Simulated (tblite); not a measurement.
**Run report: CH₁₂OSi₄, geometry relaxation**

System: CH₁₂OSi₄.
Method: GFN2-xTB geometry optimisation, gas phase (tblite 0.8.0).

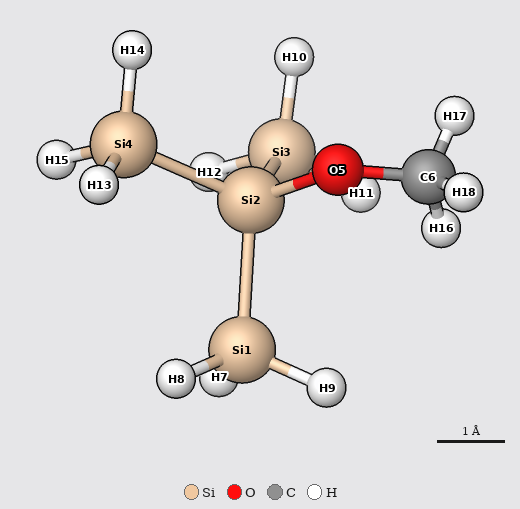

Fig. 1: The structure as given in the input (ball-and-stick view, seen at a tilt; atoms are numbered from 1 in the order of the input). Bond lengths as drawn: C–H 1.04 to 1.06 Å, C–O 1.38 Å, H–Si 1.40 to 1.43 Å, O–Si 1.76 Å and Si–Si 2.20 to 2.24 Å.

Input file:
```
{"job": {"kind": "relax", "xc": "GFN2-xTB", "basis": "xTB"}, "charge": 0, "multiplicity": 1}
Si    -1.034976    -1.119865    -0.894499
Si     0.218067     0.642264    -0.305611
Si     1.388928     1.296132    -2.054574
Si    -1.084674     2.257280     0.425700
O      1.311939     0.135542     0.970333
C      2.436882    -0.651836     0.808673
H     -1.269770    -1.065774    -2.278357
H     -2.269288    -1.078218    -0.199125
H     -0.349194    -2.330582    -0.581643
H      2.270007     2.358666    -1.673120
H      2.160569     0.227612    -2.581219
H      0.499666     1.779309    -3.040033
H     -1.952319     1.771026     1.431807
H     -0.286191     3.320665     0.937077
H     -1.835788     2.770154    -0.668259
H      2.343100    -1.278047    -0.033884
H      3.309346    -0.057122     0.701159
H      2.576360    -1.264433     1.640563
```

The first line tells a small driver script what to run in tblite; the rest is the geometry in Å.

Run as:
```bash
OMP_NUM_THREADS=1 python <driver script> task.json out
```

Log:
```
step      E/eV     max force
  0    -522.82435    3.281
  1    -523.20189    1.573
  2    -523.35863    1.306
  3    -523.41474    0.766
  4    -523.49270    0.379
  5    -523.51679    0.414
  6    -523.56598    0.676
  7    -523.62069    0.729
  8    -523.67550    0.548
  9    -523.70628    0.454
 10    -523.72124    0.229
 11    -523.72780    0.184
 12    -523.73152    0.149
 13    -523.73564    0.195
 14    -523.73969    0.171
 15    -523.74292    0.139
 16    -523.74520    0.112
 17    -523.74717    0.142
 18    -523.74918    0.138
 19    -523.75095    0.105
 20    -523.75228    0.098
 21    -523.75362    0.089
 22    -523.75570    0.115
 23    -523.75922    0.155
 24    -523.76435    0.219
 25    -523.77001    0.249
 26    -523.77476    0.217
 27    -523.77835    0.136
 28    -523.78106    0.115
 29    -523.78301    0.111
 30    -523.78446    0.094
 31    -523.78584    0.090
 32    -523.78734    0.103
 33    -523.78866    0.087
 34    -523.78946    0.064
 35    -523.78991    0.056
 36    -523.79030    0.042
 37    -523.79070    0.046
 38    -523.79101    0.039
 39    -523.79121    0.036
 40    -523.79137    0.036
 41    -523.79156    0.042
 42    -523.79185    0.047
 43    -523.79223    0.053
 44    -523.79263    0.056
 45    -523.79291    0.037
 46    -523.79308    0.027
 47    -523.79323    0.032
 48    -523.79341    0.047
 49    -523.79369    0.059
 50    -523.79408    0.061
 51    -523.79454    0.057
 52    -523.79500    0.045
 53    -523.79540    0.052
 54    -523.79581    0.053
 55    -523.79633    0.079
 56    -523.79696    0.097
 57    -523.79771    0.096
 58    -523.79857    0.069
 59    -523.79940    0.056
 60    -523.80000    0.046
 61    -523.80038    0.036
 62    -523.80061    0.031
 63    -523.80075    0.062
 64    -523.80094    0.033
 65    -523.80114    0.030
 66    -523.80168    0.052
 67    -523.80196    0.051
 68    -523.80242    0.039
 69    -523.80265    0.033
 70    -523.80286    0.033
 71    -523.80306    0.036
 72    -523.80331    0.047
 73    -523.80361    0.047
 74    -523.80391    0.048
 75    -523.80417    0.038
 76    -523.80433    0.054
 77    -523.80453    0.035
 78    -523.80466    0.030
 79    -523.80500    0.033
 80    -523.80524    0.044
 81    -523.80581    0.071
 82    -523.80646    0.104
 83    -523.80669    0.186
 84    -523.80812    0.102
 85    -523.80932    0.085
 86    -523.81117    0.059
 87    -523.81162    0.068
 88    -523.81214    0.059
 89    -523.81245    0.071
 90    -523.81272    0.042
 91    -523.81292    0.051
 92    -523.81313    0.051
 93    -523.81338    0.034
 94    -523.81358    0.028
 95    -523.81372    0.024
 96    -523.81383    0.024
 97    -523.81395    0.039
 98    -523.81410    0.050
 99    -523.81430    0.038
100    -523.81444    0.028
101    -523.81450    0.020
102    -523.81455    0.023
103    -523.81460    0.021
104    -523.81464    0.015
105    -523.81468    0.020
106    -523.81471    0.018
107    -523.81476    0.025
108    -523.81481    0.021
109    -523.81486    0.013
110    -523.81491    0.017
111    -523.81497    0.019
112    -523.81505    0.021
113    -523.81513    0.027
114    -523.81521    0.029
115    -523.81530    0.034
116    -523.81538    0.031
117    -523.81553    0.024
118    -523.81567    0.020
119    -523.81572    0.012
120    -523.81575    0.013
121    -523.81579    0.013
122    -523.81582    0.014
123    -523.81587    0.013
124    -523.81590    0.012
125    -523.81594    0.015
126    -523.81597    0.016
127    -523.81599    0.013
128    -523.81601    0.016
129    -523.81605    0.017
130    -523.81609    0.018
131    -523.81614    0.016
132    -523.81617    0.014
133    -523.81619    0.013
134    -523.81621    0.010
135    -523.81622    0.012
136    -523.81624    0.010
137    -523.81625    0.010
138    -523.81627    0.011
139    -523.81629    0.012
140    -523.81632    0.011
141    -523.81634    0.008
142    -523.81635    0.010
143    -523.81637    0.010
144    -523.81639    0.010
145    -523.81641    0.011
146    -523.81644    0.012
147    -523.81647    0.012
148    -523.81649    0.010
149    -523.81650    0.010
150    -523.81652    0.011
151    -523.81653    0.012
152    -523.81655    0.015
153    -523.81658    0.016
154    -523.81662    0.013
155    -523.81666    0.012
156    -523.81669    0.013
157    -523.81674    0.019
158    -523.81680    0.022
159    -523.81688    0.020
160    -523.81697    0.028
161    -523.81709    0.029
162    -523.81722    0.033
163    -523.81736    0.029
164    -523.81753    0.030
165    -523.81768    0.026
166    -523.81780    0.028
167    -523.81787    0.042
168    -523.81797    0.057
169    -523.81829    0.035
170    -523.81849    0.022
171    -523.81862    0.034
172    -523.81874    0.032
173    -523.81903    0.050
174    -523.81930    0.060
175    -523.81967    0.060
176    -523.81941    0.091
177    -523.82007    0.036
178    -523.82020    0.033
179    -523.82050    0.035
180    -523.82059    0.030
181    -523.82084    0.030
182    -523.82097    0.026
183    -523.82116    0.021
184    -523.82130    0.021
185    -523.82138    0.038
186    -523.82148    0.025
187    -523.82156    0.017
188    -523.82169    0.020
189    -523.82176    0.020
190    -523.82197    0.025
191    -523.82204    0.019
192    -523.82210    0.015
193    -523.82215    0.018
194    -523.82220    0.019
195    -523.82225    0.021
196    -523.82230    0.024
197    -523.82235    0.023
198    -523.82241    0.022
199    -523.82247    0.022
200    -523.82254    0.019
201    -523.82254    0.019
202    -523.82380    0.028
203    -523.82402    0.032
204    -523.82427    0.028
205    -523.82446    0.016
206    -523.82397    0.088
207    -523.82454    0.009
208    -523.82458    0.007
```

Trajectory as extended XYZ (Å, eV, eV/Å), 12 of the 27 frames kept, from step=0 to step=208:
```
18
Properties=species:S:1:pos:R:3:forces:R:3 step=0 energy=-522.82435
Si   -1.0350   -1.1199   -0.8945    0.2450  -0.3670   0.5430
Si    0.2181    0.6423   -0.3056    1.7810  -1.6640   2.1950
Si    1.3889    1.2961   -2.0546    0.8980   0.4710  -0.3310
Si   -1.0847    2.2573    0.4257   -0.0260   0.7680   0.6860
O     1.3119    0.1355    0.9703   -1.5500   0.9800  -0.9470
C     2.4369   -0.6518    0.8087   -0.5770   0.7460  -0.4260
H    -1.2698   -1.0658   -2.2784   -0.3550  -0.1120  -1.3690
H    -2.2693   -1.0782   -0.1991   -0.9940  -0.1680   0.4080
H    -0.3492   -2.3306   -0.5816    0.2090  -0.8660   0.0860
H     2.2700    2.3587   -1.6731    0.5620   0.5480  -0.0460
H     2.1606    0.2276   -2.5812    0.6400  -0.6480  -0.5570
H     0.4997    1.7793   -3.0400   -0.5950   0.3990  -0.9290
H    -1.9523    1.7710    1.4318   -0.7960  -0.1490   0.7450
H    -0.2862    3.3207    0.9371    0.2490   0.7820   0.3800
H    -1.8358    2.7702   -0.6683   -0.5330   0.3020  -0.6250
H     2.3431   -1.2780   -0.0339   -0.0740  -0.8340  -1.2470
H     3.3093   -0.0571    0.7012    0.8970   0.8110  -0.2270
H     2.5764   -1.2644    1.6406    0.0190  -0.9990   1.6590
18
Properties=species:S:1:pos:R:3:forces:R:3 step=16 energy=-523.74520
Si   -1.0565   -1.2512   -0.8776    0.0130  -0.0050   0.0050
Si    0.2581    0.5988   -0.2804   -0.0540   0.0680  -0.0710
Si    1.5070    1.3376   -2.1223    0.0180   0.0080  -0.0150
Si   -1.0471    2.3161    0.5879    0.0140   0.0020   0.0190
O     1.2957    0.1813    0.9367   -0.0790   0.0440  -0.0520
C     2.4153   -0.6371    0.8118   -0.0660   0.0650   0.0600
H    -1.3375   -1.2103   -2.3144   -0.0130  -0.0120  -0.0640
H    -2.3644   -1.2717   -0.2172   -0.0310   0.0070   0.0370
H    -0.4901   -2.5824   -0.6309    0.0520  -0.0330   0.0190
H     2.4525    2.4308   -1.8581   -0.0080  -0.0020   0.0170
H     2.3301    0.2964   -2.7556    0.0060  -0.0200  -0.0010
H     0.5898    1.8230   -3.1551    0.0060   0.0140  -0.0320
H    -2.0599    1.9491    1.5821    0.0440  -0.0300   0.0210
H    -0.4002    3.5239    1.1098    0.0330  -0.0470   0.0120
H    -1.8109    2.7610   -0.5868    0.0010   0.0060   0.0180
H     2.3298   -1.3092   -0.0472    0.0470   0.0300   0.0610
H     3.3068   -0.0152    0.7006    0.0240  -0.0340  -0.0750
H     2.5142   -1.2280    1.7217   -0.0050  -0.0600   0.0420
18
Properties=species:S:1:pos:R:3:forces:R:3 step=40 energy=-523.79137
Si   -1.0517   -1.2918   -0.9367    0.0030  -0.0110   0.0020
Si    0.2030    0.6304   -0.4372    0.0170  -0.0120   0.0060
Si    1.5285    1.3544   -2.2323    0.0160   0.0030  -0.0010
Si   -1.0149    2.2976    0.6229    0.0010   0.0050  -0.0010
O     1.2073    0.2718    0.8268   -0.0070   0.0040  -0.0030
C     2.3069   -0.5776    0.8519   -0.0140   0.0060  -0.0040
H    -1.4084   -1.3841   -2.3570    0.0180   0.0170   0.0020
H    -2.3220   -1.3367   -0.2011    0.0120  -0.0060  -0.0030
H    -0.3808   -2.5626   -0.6209    0.0070   0.0140  -0.0040
H     2.4717    2.4206   -1.8650   -0.0060  -0.0120  -0.0120
H     2.3735    0.2940   -2.8059   -0.0080   0.0050   0.0060
H     0.7262    1.8813   -3.3401   -0.0050  -0.0130   0.0230
H    -1.9002    1.8320    1.6950    0.0000   0.0080   0.0010
H    -0.2383    3.4014    1.1949   -0.0110   0.0010  -0.0010
H    -1.8890    2.8936   -0.3954   -0.0020   0.0040   0.0130
H     2.2367   -1.3492    0.0812    0.0080  -0.0170   0.0020
H     3.2240   -0.0035    0.6936   -0.0030  -0.0020  -0.0360
H     2.3602   -1.0588    1.8301   -0.0270   0.0060   0.0100
18
Properties=species:S:1:pos:R:3:forces:R:3 step=56 energy=-523.79696
Si   -1.0096   -1.2815   -0.9491   -0.0360  -0.0240  -0.0300
Si    0.2064    0.6602   -0.4360   -0.0520  -0.0220   0.0790
Si    1.5346    1.3482   -2.2354   -0.0210  -0.0070   0.0210
Si   -1.0191    2.3190    0.6389    0.0160  -0.0300  -0.0160
O     1.1910    0.2890    0.8399    0.0260   0.0030  -0.0100
C     2.2692   -0.5876    0.8564   -0.0100   0.0050   0.0070
H    -1.3486   -1.3471   -2.3763    0.0090  -0.0040   0.0180
H    -2.2827   -1.3916   -0.2251    0.0200   0.0150  -0.0060
H    -0.3064   -2.5403   -0.6529    0.0070   0.0210  -0.0140
H     2.4943    2.4088   -1.9129    0.0160   0.0550   0.0010
H     2.3652    0.2753   -2.7989    0.0050  -0.0380  -0.0260
H     0.6906    1.8477   -3.3223    0.0140   0.0160  -0.0310
H    -1.8858    1.8352    1.7193    0.0170   0.0190   0.0010
H    -0.2329    3.4203    1.2044   -0.0270  -0.0070   0.0000
H    -1.9193    2.9191   -0.3539    0.0160   0.0000   0.0020
H     2.1323   -1.4074    0.1446    0.0050   0.0120   0.0340
H     3.1888   -0.0519    0.6021   -0.0110  -0.0270  -0.0090
H     2.3646   -1.0026    1.8620    0.0060   0.0140  -0.0210
18
Properties=species:S:1:pos:R:3:forces:R:3 step=72 energy=-523.80331
Si   -0.9751   -1.2742   -0.9780   -0.0300  -0.0020  -0.0120
Si    0.2014    0.6780   -0.4183   -0.0130   0.0130   0.0050
Si    1.5195    1.3514   -2.2380   -0.0090   0.0040   0.0030
Si   -1.0213    2.3316    0.6645    0.0340  -0.0300  -0.0120
O     1.1983    0.3102    0.8474   -0.0050  -0.0040   0.0250
C     2.2432   -0.6039    0.8743    0.0140  -0.0020  -0.0100
H    -1.3039   -1.3217   -2.4069   -0.0030   0.0090   0.0030
H    -2.2440   -1.4387   -0.2590    0.0100  -0.0010   0.0010
H    -0.2258   -2.5126   -0.7171   -0.0030  -0.0140   0.0070
H     2.4846    2.4198   -1.9487    0.0140  -0.0080   0.0040
H     2.3234    0.2449   -2.7827    0.0140   0.0220  -0.0030
H     0.6937    1.8410   -3.3448   -0.0070  -0.0020   0.0020
H    -1.8723    1.8635    1.7628   -0.0060  -0.0050  -0.0020
H    -0.2462    3.4469    1.2140    0.0140   0.0070   0.0040
H    -1.9235    2.9207   -0.3302   -0.0230   0.0010  -0.0170
H     2.0145   -1.4887    0.2726    0.0090   0.0090   0.0230
H     3.1563   -0.1430    0.4846   -0.0140  -0.0250   0.0060
H     2.4099   -0.9124    1.9085    0.0030   0.0280  -0.0280
18
Properties=species:S:1:pos:R:3:forces:R:3 step=96 energy=-523.81383
Si   -0.9877   -1.2806   -1.0149   -0.0130  -0.0020  -0.0020
Si    0.2116    0.6456   -0.4200    0.0070   0.0010  -0.0110
Si    1.5309    1.3737   -2.2170    0.0110   0.0110  -0.0100
Si   -1.0137    2.3085    0.6410    0.0140  -0.0080   0.0010
O     1.1968    0.2910    0.8573   -0.0020   0.0180   0.0110
C     2.2434   -0.6186    0.9165   -0.0030   0.0070  -0.0010
H    -1.3617   -1.2424   -2.4325   -0.0010  -0.0110  -0.0020
H    -2.2372   -1.4691   -0.2683    0.0050   0.0050   0.0090
H    -0.2504   -2.5405   -0.8332    0.0060  -0.0030  -0.0070
H     2.4685    2.4570   -1.8938    0.0080  -0.0010   0.0120
H     2.3730    0.3256   -2.8156   -0.0040  -0.0050   0.0080
H     0.6842    1.8828   -3.2990   -0.0050  -0.0050  -0.0030
H    -1.8393    1.8622    1.7678   -0.0120   0.0030  -0.0100
H    -0.2271    3.4352    1.1513   -0.0100   0.0140  -0.0040
H    -1.9367    2.8650   -0.3561   -0.0010   0.0000   0.0180
H     1.9033   -1.6225    0.6471    0.0070  -0.0090   0.0050
H     3.0498   -0.3285    0.2356   -0.0180   0.0000   0.0050
H     2.6248   -0.6314    1.9387    0.0100  -0.0140  -0.0170
18
Properties=species:S:1:pos:R:3:forces:R:3 step=112 energy=-523.81505
Si   -0.9848   -1.2799   -1.0256    0.0000   0.0030   0.0080
Si    0.2116    0.6484   -0.4236    0.0180  -0.0100  -0.0020
Si    1.5430    1.3814   -2.2107   -0.0100  -0.0060   0.0160
Si   -1.0148    2.3089    0.6401   -0.0070   0.0010  -0.0060
O     1.1900    0.2903    0.8599    0.0090   0.0050  -0.0160
C     2.2346   -0.6224    0.9167   -0.0090   0.0010  -0.0010
H    -1.3830   -1.2468   -2.4365   -0.0060   0.0080   0.0030
H    -2.2171   -1.4728   -0.2518    0.0030  -0.0070  -0.0020
H    -0.2355   -2.5362   -0.8661    0.0020   0.0000   0.0060
H     2.4810    2.4599   -1.8743    0.0080  -0.0010   0.0000
H     2.3803    0.3297   -2.8079    0.0120  -0.0070   0.0030
H     0.6997    1.8896   -3.2952   -0.0030   0.0090  -0.0060
H    -1.8362    1.8579    1.7678    0.0000   0.0050   0.0040
H    -0.2363    3.4464    1.1403   -0.0100  -0.0020   0.0010
H    -1.9519    2.8583   -0.3478    0.0040  -0.0020   0.0030
H     1.8738   -1.6384    0.7338   -0.0040  -0.0080  -0.0040
H     3.0016   -0.3860    0.1731   -0.0090   0.0100  -0.0030
H     2.6767   -0.5756    1.9128    0.0000   0.0000  -0.0030
18
Properties=species:S:1:pos:R:3:forces:R:3 step=136 energy=-523.81624
Si   -0.9876   -1.2757   -1.0067    0.0040  -0.0010  -0.0030
Si    0.2102    0.6566   -0.4222   -0.0030   0.0000   0.0050
Si    1.5632    1.3796   -2.1966    0.0010   0.0010  -0.0030
Si   -1.0328    2.3104    0.6338    0.0020  -0.0040  -0.0020
O     1.1938    0.2973    0.8571    0.0000   0.0020   0.0000
C     2.2316   -0.6240    0.8913   -0.0060   0.0010   0.0010
H    -1.4244   -1.2281   -2.4053   -0.0060   0.0000  -0.0040
H    -2.1964   -1.4928   -0.2036   -0.0020  -0.0010   0.0050
H    -0.2217   -2.5257   -0.8781    0.0020   0.0010  -0.0030
H     2.5136    2.4402   -1.8378    0.0060   0.0020   0.0010
H     2.3971    0.3188   -2.7839    0.0020  -0.0060   0.0030
H     0.7507    1.9079   -3.2949   -0.0070   0.0030   0.0010
H    -1.8538    1.8564    1.7608    0.0030   0.0020   0.0010
H    -0.2761    3.4635    1.1308   -0.0010  -0.0030   0.0010
H    -1.9726    2.8399   -0.3618    0.0000   0.0000  -0.0020
H     1.8556   -1.6386    0.7316    0.0000  -0.0050  -0.0010
H     2.9744   -0.4024    0.1196    0.0070   0.0030  -0.0060
H     2.7079   -0.5705    1.8708   -0.0030   0.0030   0.0070
18
Properties=species:S:1:pos:R:3:forces:R:3 step=152 energy=-523.81655
Si   -0.9928   -1.2775   -1.0034    0.0090  -0.0040  -0.0030
Si    0.2070    0.6565   -0.4289    0.0140   0.0040   0.0040
Si    1.5723    1.3774   -2.1951   -0.0050  -0.0030  -0.0020
Si   -1.0361    2.3087    0.6288    0.0000  -0.0010  -0.0020
O     1.1888    0.2988    0.8526   -0.0030  -0.0040   0.0040
C     2.2315   -0.6169    0.8860   -0.0020   0.0010   0.0000
H    -1.4610   -1.2320   -2.3918   -0.0020   0.0060  -0.0040
H    -2.1829   -1.4972   -0.1737   -0.0070  -0.0060   0.0060
H    -0.2208   -2.5259   -0.8926   -0.0010   0.0060  -0.0030
H     2.5340    2.4262   -1.8298   -0.0030  -0.0020   0.0000
H     2.3978    0.3090   -2.7814   -0.0040   0.0000  -0.0010
H     0.7652    1.9180   -3.2916    0.0020   0.0020  -0.0010
H    -1.8539    1.8511    1.7563   -0.0020   0.0010   0.0030
H    -0.2800    3.4609    1.1285    0.0010   0.0000  -0.0010
H    -1.9778    2.8400   -0.3641    0.0000   0.0010  -0.0020
H     1.8657   -1.6300    0.6943    0.0080   0.0070   0.0030
H     2.9881   -0.3709    0.1346   -0.0010  -0.0050   0.0030
H     2.6877   -0.5833    1.8763   -0.0060  -0.0010  -0.0040
18
Properties=species:S:1:pos:R:3:forces:R:3 step=168 energy=-523.81797
Si   -0.9951   -1.2737   -1.0045    0.0230   0.0370   0.0150
Si    0.2096    0.6533   -0.4203    0.0060  -0.0240  -0.0060
Si    1.5891    1.3562   -2.1837   -0.0180  -0.0140   0.0130
Si   -1.0491    2.3099    0.6061   -0.0400   0.0410   0.0000
O     1.1695    0.2807    0.8719    0.0150   0.0460   0.0170
C     2.2364   -0.6057    0.9077   -0.0140   0.0030   0.0270
H    -1.6419   -1.1030   -2.3057   -0.0280  -0.0080  -0.0450
H    -2.0584   -1.6198   -0.0549   -0.0050  -0.0200   0.0110
H    -0.1732   -2.4877   -1.1188    0.0010  -0.0200  -0.0020
H     2.6204    2.3356   -1.8172    0.0030  -0.0010   0.0090
H     2.3310    0.2496   -2.8076    0.0160  -0.0020  -0.0090
H     0.7976    1.9712   -3.2508   -0.0070   0.0090  -0.0110
H    -1.8765    1.8819    1.7400    0.0270   0.0010  -0.0120
H    -0.3109    3.4889    1.0735   -0.0080  -0.0230  -0.0020
H    -1.9913    2.8000   -0.4096    0.0130   0.0000   0.0150
H     1.9045   -1.6234    0.6847    0.0080  -0.0070  -0.0210
H     3.0050   -0.3175    0.1847   -0.0020  -0.0150  -0.0250
H     2.6657   -0.5837    1.9094    0.0110  -0.0040   0.0260
18
Properties=species:S:1:pos:R:3:forces:R:3 step=192 energy=-523.82210
Si   -0.9771   -1.2796   -1.0242    0.0070   0.0090   0.0040
Si    0.1995    0.6634   -0.4332    0.0010  -0.0120   0.0000
Si    1.6107    1.3241   -2.1883   -0.0040   0.0000   0.0090
Si   -1.0648    2.3251    0.5826    0.0040  -0.0060  -0.0030
O     1.1519    0.3298    0.8767    0.0010  -0.0070  -0.0020
C     2.1991   -0.5780    0.9465    0.0040  -0.0030  -0.0030
H    -1.8679   -1.0112   -2.1567    0.0000  -0.0080   0.0020
H    -1.8190   -1.8421    0.0397    0.0110   0.0000  -0.0020
H    -0.1098   -2.3935   -1.4419   -0.0100   0.0010   0.0010
H     2.7124    2.2035   -1.7761    0.0100   0.0080   0.0000
H     2.2726    0.1928   -2.8578    0.0010   0.0010   0.0000
H     0.8772    2.0435   -3.2318   -0.0080   0.0020   0.0000
H    -1.8450    1.8901    1.7459    0.0020   0.0130  -0.0060
H    -0.3179    3.5097    1.0178   -0.0100   0.0000   0.0010
H    -2.0395    2.7969   -0.4085    0.0010   0.0020   0.0010
H     1.8416   -1.5988    0.7835   -0.0100  -0.0060   0.0040
H     2.9598   -0.3526    0.1932    0.0070   0.0050  -0.0110
H     2.6489   -0.5105    1.9377   -0.0070  -0.0020   0.0060
18
Properties=species:S:1:pos:R:3:forces:R:3 step=208 energy=-523.82458
Si   -0.9551   -1.2835   -1.0131    0.0030   0.0010  -0.0010
Si    0.2130    0.6685   -0.4381    0.0000   0.0000   0.0000
Si    1.6374    1.3350   -2.1796    0.0040   0.0010  -0.0030
Si   -1.0580    2.3553    0.5266    0.0000  -0.0010   0.0000
O     1.1459    0.3350    0.8855   -0.0030   0.0020  -0.0010
C     2.1524   -0.6156    0.9806   -0.0010   0.0010  -0.0010
H    -2.0185   -0.9947   -1.9782   -0.0020   0.0010  -0.0010
H    -1.5954   -1.9645    0.1198   -0.0010  -0.0020   0.0020
H    -0.1097   -2.3168   -1.6330    0.0000   0.0000  -0.0010
H     2.6936    2.2730   -1.7754   -0.0040  -0.0040  -0.0020
H     2.3591    0.2183   -2.8117   -0.0030   0.0050   0.0020
H     0.8856    1.9939   -3.2508    0.0030  -0.0020   0.0030
H    -1.8921    1.9516    1.6630    0.0000   0.0000   0.0000
H    -0.3139    3.5350    0.9784    0.0010   0.0010   0.0000
H    -1.9852    2.8322   -0.5068    0.0000   0.0000   0.0000
H     1.7573   -1.6193    0.7971   -0.0030  -0.0050  -0.0010
H     2.9456   -0.4157    0.2540    0.0030   0.0020  -0.0030
H     2.5707   -0.5748    1.9867    0.0030   0.0000   0.0060
```

Key numbers:

| quantity | value |
| --- | --- |
| outcome | converged |
| total energy | −523.8246 eV |
| hardware | 1 CPU thread, shared host |
| wall time | 4.8 s |
| peak memory | 0.18 GiB |

Hardware: one thread of AMD EPYC 9R45. The machine was shared with other jobs.
